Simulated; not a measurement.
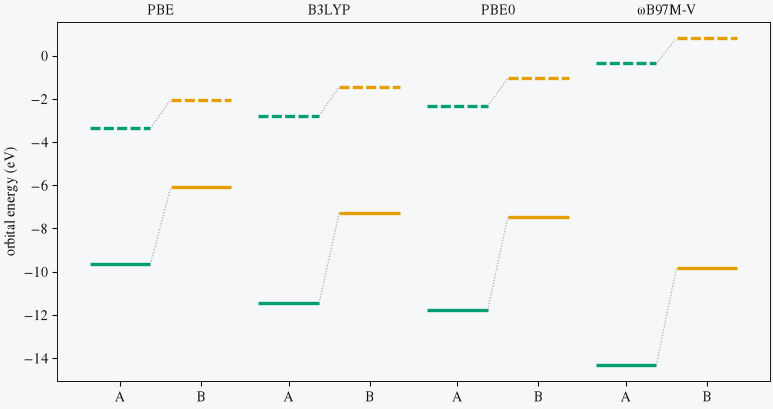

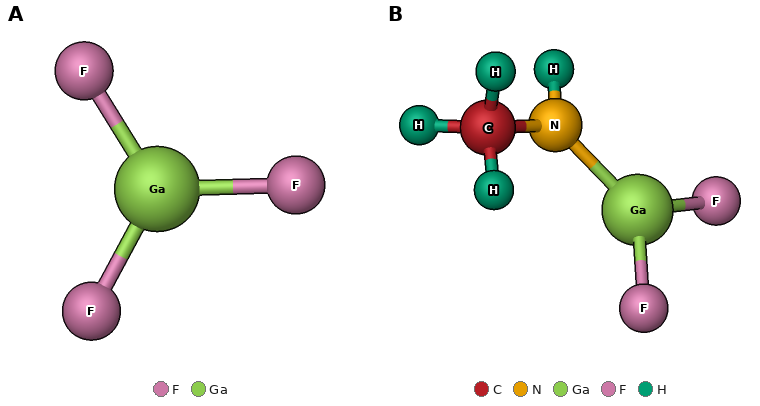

One change: A, GaF₃ (SMILES [F][Ga]([F])[F]), becomes B, CH₄F₂GaN (SMILES C[NH][Ga]([F])[F]). F on Ga is replaced by CH₄N (bound through N). HOMO (solid) and LUMO (dashed) computed in def2-TZVPP at PBE0-D4/def2-TZVP geometries, both minima by their frequencies, gas phase. Empty levels above zero depend strongly on the basis.

**What does the change do to HOMO and LUMO?**

PBE: the HOMO rises by 3.57 eV, the LUMO rises by 1.33 eV, and the separation goes from 6.29 to 4.06 eV. B3LYP: the HOMO rises by 4.20 eV, the LUMO rises by 1.35 eV, and the separation goes from 8.68 to 5.83 eV. PBE0: the HOMO rises by 4.30 eV, the LUMO rises by 1.30 eV, and the separation goes from 9.43 to 6.42 eV. ωB97M-V: the HOMO rises by 4.50 eV, the LUMO rises by 1.18 eV, and the separation goes from 13.95 to 10.63 eV.

**Do the functionals agree on the effect?**

They agree on the direction for both levels; the HOMO shift lies between 3.57 and 4.50 eV and the LUMO shift between 1.18 and 1.35 eV, while the separations themselves differ by up to 7.7 eV between functionals.

Caveats: one conformer of each flexible molecule.
